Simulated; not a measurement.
**Geometry relaxation, with input and output: SiNH₆O (part 1 of 2)**

SiNH₆O, multiplicity 2, computed with UKS PBE/6-31G*.

The input holds or restrains some coordinates. It belongs to a series of runs on one base structure; here: pulled along the bonds that form and break, towards end A. Figures and captions count atoms from 1; the log counts them from 0 in places.

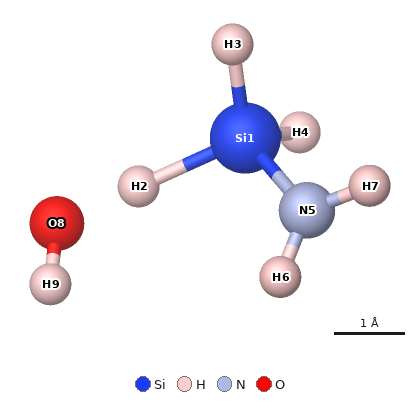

The structure as given in the input (ball-and-stick view, seen at a tilt; atoms are numbered from 1 in the order of the input). Bond lengths as drawn: H–N 1.06 Å, H–O 1.01 Å, H–Si 1.46 to 1.71 Å and N–Si 1.82 Å.

**Input**
```yaml
crystal:
  periodic: [false, false, false]
  atoms:
    - { symbol: Si, position_ang: [0.0, 0.0, 0.0] }
    - { symbol: H, position_ang: [0.0, 0.0, 1.71] }
    - { symbol: H, position_ang: [1.3768, 0.0, -0.4862] }
    - { symbol: H, position_ang: [-0.6877, 1.1914, -0.4862] }
    - { symbol: "N", position_ang: [-0.8572, -1.4851, -0.6061] }
    - { symbol: H, position_ang: [-1.3922, -2.1014, 0.0704] }
    - { symbol: H, position_ang: [-0.8219, -1.7344, -1.6357] }
    - { symbol: O, position_ang: [0.0, 0.0, 3.02] }
    - { symbol: H, position_ang: [-0.5144, -0.8011, 3.3571] }
magnetization:
  spin_polarized: true
  initial_magnetization: 1
basis:
  gaussian: { orbitals: "6-31G*" }
hamiltonian:
  xc: pbe
relax:
  f_tol: 0.15
  max_steps: 25
  restrain:
    - { distance: [1, 7], at: 2.21, k: 30.0 }
    - { distance: [0, 1], at: 1.46, k: 30.0 }
output:
  orbitals: {}
```

Run on 1 thread of Arm Neoverse V2, 24 GiB of memory available, shared host.

Run as:
```bash
dft run input.yaml --threads 1 --pin off --max-ram 2048MiB --backend cpu --events-out ev --progress --plain --runs-dir out
```

**The program's output**
```
The last accepted step is kept in [file] (removed where the run ends without a failure and the disk answers)
Engine: dft, aarch64-unknown-linux-gnu
Functional definition: PBE
  parameter kappa = 0.804
  parameter beta = 0.06672455060314922
  exchange = pbe_x(kappa = kappa, mu = beta*pi^2/3)
  correlation = pbe_c(beta = beta)
797 factors; their error is unknown
mean field evaluation 1: about -11489.9000 eV, gradient 5.3e1 eV
mean field evaluation 2: about -11389.6138 eV, gradient 1.3e2 eV
mean field evaluation 4: about -11498.7136 eV, gradient 2.2e1 eV
mean field evaluation 8: about -11500.9121 eV, gradient 1.5e-1 eV
mean field evaluation 16: about -11500.8609 eV, gradient 9.1e-4 eV
mean field -11500.86085537 eV, -422.6488408713 hartree, gradient 5.0e-5 eV, S^2 0.753168; 2 other end points of the search recorded, 0 dependent functions left out
the calculation of the forces begins
reference -11500.86088765 eV, -422.6488420577 hartree; 18, 17 occupied and 43, 44 virtual orbitals, 797 factors
relax step   1: F+E_penalty+E_count = -11500.86085537 eV  Δ(F+E_penalty+E_count) = +0.000e0 eV  max|allowed force component| = 2.298e0 eV/Å  E_restraint = 13.08750000 eV  max|allowed force component, restraints' pulls added| = 3.311e1 eV/Å  Δτ_max = 0.0000 Å  (59 SCF iters, accepted)
  distance H 1 - O 7 = 1.3100 Å
  distance Si 0 - H 1 = 1.7100 Å
these checks for a lower state are left out or cut short: starts, cluster_reference, orbital_swaps, neighbouring_geometries, increment
797 factors; their error is unknown
mean field evaluation 32: about -11500.7792 eV, gradient 2.1e-4 eV
mean field -11500.77924674 eV, -422.6458418096 hartree, gradient 1.7e-5 eV, S^2 0.752365; 0 other end points of the search recorded, 0 dependent functions left out
[... from here on the field's lines of each further geometry are left out, up to the last ...]
relax step   2: F+E_penalty+E_count = -11500.77924674 eV  Δ(F+E_penalty+E_count) = +8.161e-2 eV  max|allowed force component| = 1.369e0 eV/Å  E_restraint = 4.28911190 eV  max|allowed force component, restraints' pulls added| = 1.712e1 eV/Å  Δτ_max = 0.1916 Å  (39 SCF iters, accepted)
relax step   3: F+E_penalty+E_count = -11500.65417177 eV  Δ(F+E_penalty+E_count) = +1.251e-1 eV  max|allowed force component| = 2.097e0 eV/Å  E_restraint = 0.57083287 eV  max|allowed force component, restraints' pulls added| = 5.473e0 eV/Å  Δτ_max = 0.1905 Å  (47 SCF iters, accepted)
relax step   4: F+E_penalty+E_count = -11500.72423203 eV  Δ(F+E_penalty+E_count) = -7.006e-2 eV  max|allowed force component| = 8.758e-1 eV/Å  E_restraint = 0.00142992 eV  max|allowed force component, restraints' pulls added| = 5.445e-1 eV/Å  Δτ_max = 0.1909 Å  (82 SCF iters, accepted)
relax step   5: F+E_penalty+E_count = -11500.75698387 eV  Δ(F+E_penalty+E_count) = -3.275e-2 eV  max|allowed force component| = 7.983e-1 eV/Å  E_restraint = 0.00428694 eV  max|allowed force component, restraints' pulls added| = 1.440e-1 eV/Å  Δτ_max = 0.1516 Å  (52 SCF iters, accepted)
relax step   6: F+E_penalty+E_count = -11500.74390210 eV  Δ(F+E_penalty+E_count) = +1.308e-2 eV  max|allowed force component| = 1.607e0 eV/Å  E_restraint = 0.00789946 eV  max|allowed force component, restraints' pulls added| = 1.607e0 eV/Å  Δτ_max = 0.1945 Å  (49 SCF iters, rejected (line search))
relax step   7: F+E_penalty+E_count = -11500.77529206 eV  Δ(F+E_penalty+E_count) = -1.831e-2 eV  max|allowed force component| = 7.303e-1 eV/Å  E_restraint = 0.00653719 eV  max|allowed force component, restraints' pulls added| = 3.330e-1 eV/Å  Δτ_max = 0.0946 Å  (53 SCF iters, accepted)
relax step   8: F+E_penalty+E_count = -11500.79256189 eV  Δ(F+E_penalty+E_count) = -1.727e-2 eV  max|allowed force component| = 7.204e-1 eV/Å  E_restraint = 0.00711949 eV  max|allowed force component, restraints' pulls added| = 2.418e-1 eV/Å  Δτ_max = 0.1000 Å  (51 SCF iters, accepted)
relax step   9: F+E_penalty+E_count = -11500.81593140 eV  Δ(F+E_penalty+E_count) = -2.337e-2 eV  max|allowed force component| = 7.744e-1 eV/Å  E_restraint = 0.00650014 eV  max|allowed force component, restraints' pulls added| = 1.390e-1 eV/Å  Δτ_max = 0.1499 Å  (93 SCF iters, accepted)
relax step  10: F+E_penalty+E_count = -11500.76492169 eV  Δ(F+E_penalty+E_count) = +5.101e-2 eV  max|allowed force component| = 2.069e0 eV/Å  E_restraint = 0.01032688 eV  max|allowed force component, restraints' pulls added| = 2.119e0 eV/Å  Δτ_max = 0.1902 Å  (61 SCF iters, rejected (line search))
relax step  11: F+E_penalty+E_count = -11500.82002126 eV  Δ(F+E_penalty+E_count) = -4.090e-3 eV  max|allowed force component| = 8.236e-1 eV/Å  E_restraint = 0.00799823 eV  max|allowed force component, restraints' pulls added| = 6.682e-1 eV/Å  Δτ_max = 0.0941 Å  (46 SCF iters, accepted)
relax step  12: F+E_penalty+E_count = -11500.82734624 eV  Δ(F+E_penalty+E_count) = -7.325e-3 eV  max|allowed force component| = 7.536e-1 eV/Å  E_restraint = 0.00635363 eV  max|allowed force component, restraints' pulls added| = 5.882e-1 eV/Å  Δτ_max = 0.0973 Å  (56 SCF iters, accepted)
relax step  13: F+E_penalty+E_count = -11500.83284213 eV  Δ(F+E_penalty+E_count) = -5.496e-3 eV  max|allowed force component| = 8.291e-1 eV/Å  E_restraint = 0.00612944 eV  max|allowed force component, restraints' pulls added| = 8.086e-1 eV/Å  Δτ_max = 0.1457 Å  (44 SCF iters, accepted)
relax step  14: F+E_penalty+E_count = -11500.84808095 eV  Δ(F+E_penalty+E_count) = -1.524e-2 eV  max|allowed force component| = 8.153e-1 eV/Å  E_restraint = 0.00677818 eV  max|allowed force component, restraints' pulls added| = 3.200e-1 eV/Å  Δτ_max = 0.0969 Å  (43 SCF iters, accepted)
relax step  15: F+E_penalty+E_count = -11500.85588983 eV  Δ(F+E_penalty+E_count) = -7.809e-3 eV  max|allowed force component| = 7.919e-1 eV/Å  E_restraint = 0.00744532 eV  max|allowed force component, restraints' pulls added| = 1.888e-1 eV/Å  Δτ_max = 0.0866 Å  (41 SCF iters, accepted)
relax step  16: F+E_penalty+E_count = -11500.85994316 eV  Δ(F+E_penalty+E_count) = -4.053e-3 eV  max|allowed force component| = 7.833e-1 eV/Å  E_restraint = 0.00751258 eV  max|allowed force component, restraints' pulls added| = 1.497e-1 eV/Å  Δτ_max = 0.0344 Å  (40 SCF iters, accepted)
relax step  17: F+E_penalty+E_count = -11500.88398484 eV  Δ(F+E_penalty+E_count) = -2.404e-2 eV  max|allowed force component| = 5.197e-1 eV/Å  E_restraint = 0.03724533 eV  max|allowed force component, restraints' pulls added| = 1.111e0 eV/Å  Δτ_max = 0.1999 Å  (45 SCF iters, rejected (line search))
the calculation of the forces begins
reference -11500.87552442 eV, -422.6493799490 hartree; 18, 17 occupied and 43, 44 virtual orbitals, 797 factors
relax step  18: F+E_penalty+E_count = -11500.87549273 eV  Δ(F+E_penalty+E_count) = -1.555e-2 eV  max|allowed force component| = 7.663e-1 eV/Å  E_restraint = 0.00852648 eV  max|allowed force component, restraints' pulls added| = 1.239e-1 eV/Å  Δτ_max = 0.0958 Å  (43 SCF iters, accepted)
  distance H 1 - O 7 = 2.1970 Å
  distance Si 0 - H 1 = 1.4800 Å
797 factors; their error is unknown
mean field evaluation 288: about -11500.8755 eV, gradient 7.6e-4 eV
```

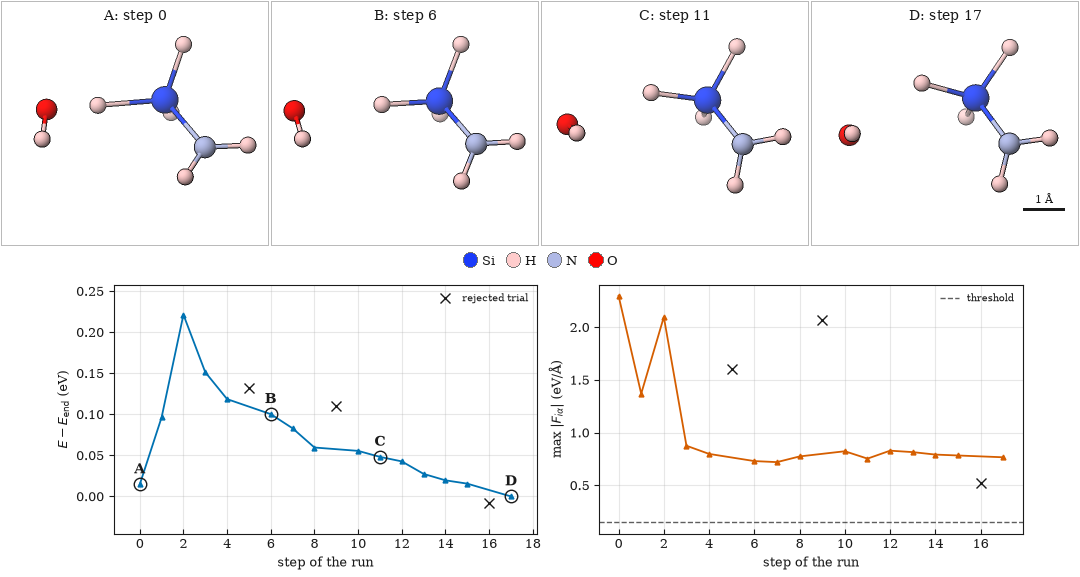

Frames of the restrained relaxation (ball-and-stick view, seen at a tilt) above the curves, on which the letters mark them (the first geometry is step 0 here and step 1 in the log).

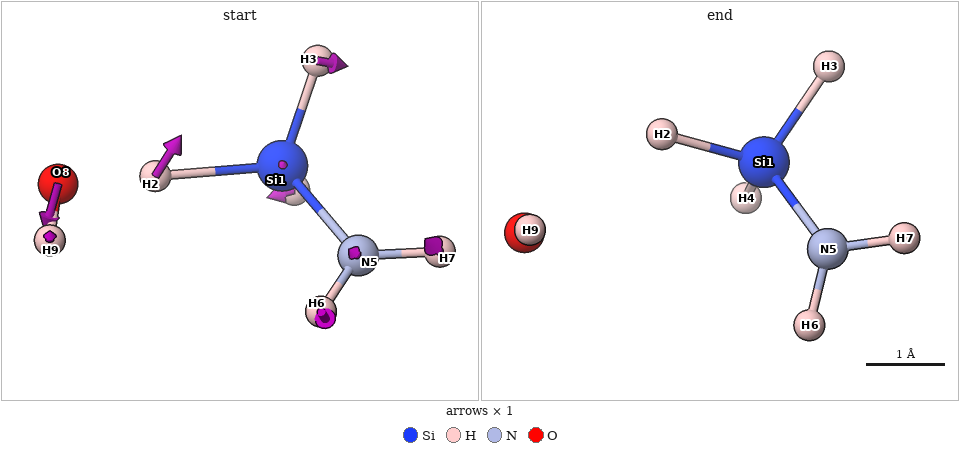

Before (left) and after (right) the restrained relaxation, at one scale (ball-and-stick view, seen at a tilt). The pink arrows give the displacements, at true length. The energy falls by 0.015 eV in 17 geometry steps. Largest force component: 2.3 eV/Å at the start, 0.77 eV/Å at the end. The line search rejected the trial steps at points 5, 9, 16 (counted from 0) and went back. O8 moves most after the best rigid fit: 0.69 Å. Largest moves by element: O 0.69 Å, H 0.67 Å, N 0.20 Å, Si 0.09 Å. Among the contacts that change: Si1–H2 1.710 → 1.480 Å, Si1–N5 1.819 → 1.744 Å, Si1–H3 1.460 → 1.503 Å, N5–H6 1.060 → 1.020 Å. Among the angles that change: H6–N5–H7 120.0° → 111.3°, H4–Si1–N5 109.5° → 115.8°, H3–Si1–N5 109.5° → 105.7°. (Atoms are counted from 1 in the order of the input.)

```
mean field -11500.87549273 eV, -422.6493787844 hartree, gradient 2.5e-6 eV, S^2 0.751859; 5 other end points of the search recorded, 0 dependent functions left out
the calculation of the forces begins
reference -11500.87552442 eV, -422.6493799490 hartree; 18, 17 occupied and 43, 44 virtual orbitals, 797 factors
Total energy: -11500.87552442 eV, -422.6493799490 hartree
Atom 0 at     0.058345    -0.059676    -0.010050 Å, force    -0.231266     0.002008    -0.509600 eV/Å
Atom 1 at     0.590006    -0.135058     1.369069 Å, force     0.124781     0.008291     0.766333 eV/Å
Atom 2 at     1.231630     0.041856    -0.943382 Å, force    -0.029378     0.000437    -0.007172 eV/Å
Atom 3 at    -0.764525     1.195725    -0.091165 Å, force     0.012413    -0.010615    -0.006041 eV/Å
Atom 4 at    -0.763818    -1.534408    -0.446452 Å, force    -0.009919     0.028376     0.012838 eV/Å
Atom 5 at    -1.713785    -1.717926    -0.123409 Å, force     0.027571     0.010249    -0.003067 eV/Å
Atom 6 at    -0.605813    -1.927918    -1.373418 Å, force    -0.006394     0.011283     0.035620 eV/Å
Atom 7 at    -0.615485     0.067826     3.194539 Å, force     0.146555    -0.155516    -0.262855 eV/Å
Atom 8 at    -0.313156    -0.861022     3.367568 Å, force    -0.034363     0.105488    -0.026056 eV/Å
Dipole moment:    -0.092398    -0.458518    -0.350093 e Å
```

Run time: the PBE/6-31G* relaxation behind this (9 atoms in its input) took 67 s (wall time) on one thread of Arm Neoverse V2. The machine was shared with other jobs. The program was a development build.
